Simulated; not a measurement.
# 2H-TiCl₂ monolayer: how its atoms lie

2H-TiCl₂ monolayer; a = 3.257 Å in the plane. The atoms were relaxed with r²SCAN with D4 dispersion.

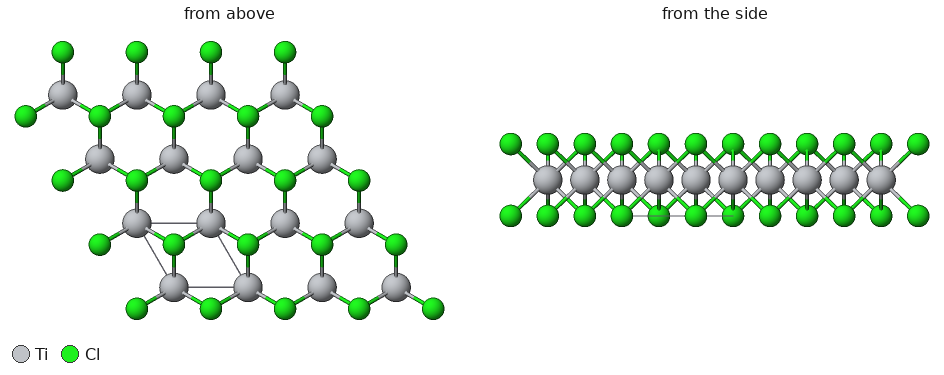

From bottom to top the planes hold Cl, Ti, Cl, and the layer measures 3.16 Å from the lowest to the highest nuclei. Each Ti has six Cl neighbours, 2.46 Å away, at the corners of a trigonal prism. Seen from above, the lower neighbours of Ti hide right under the upper ones, as in any trigonal prism that stands upright.

Measured cost: 41 s on 4 threads of Arm Neoverse V1, shared host (relaxation of atoms, r2SCAN-D4, TiCl2, 3 atoms, charge -0.018369, k-mesh 18×18×1, cutoff 500 eV).
